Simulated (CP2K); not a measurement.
# The N K edge of 4-vinylpyridine in the gas phase

4-vinylpyridine (C₇H₇N) as a free molecule: its N 1s excitations, computed by linear-response time-dependent DFT in CP2K (PBE with 45 % exact exchange, aug-cc-pVDZ basis) at a relaxed geometry; the core level is corrected by the GW2X method. Each line is drawn as a Gaussian of 0.4 eV full width. The dashed line marks the ionisation threshold.

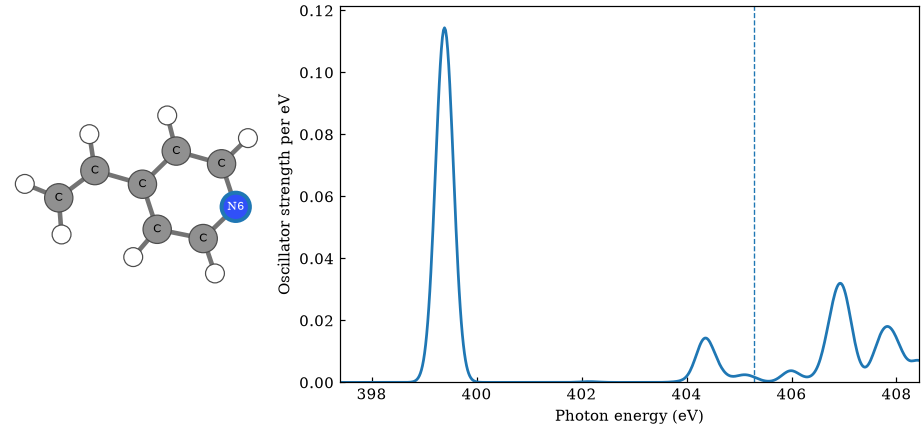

The first maximum lies at 399.4 eV, 5.9 eV below the threshold at 405.3 eV. Vibrations are left out, and the scale can be off by about 1 eV. Above the threshold the continuum is cut into single lines by the finite basis, so their positions mean little.

The run (CP2K, core-level spectrum, PBEh(45%), all-electron, C7H7N, 15 atoms, basis aug-cc-pVDZ) took 39 s on 2 threads of Arm Neoverse V2, shared host.
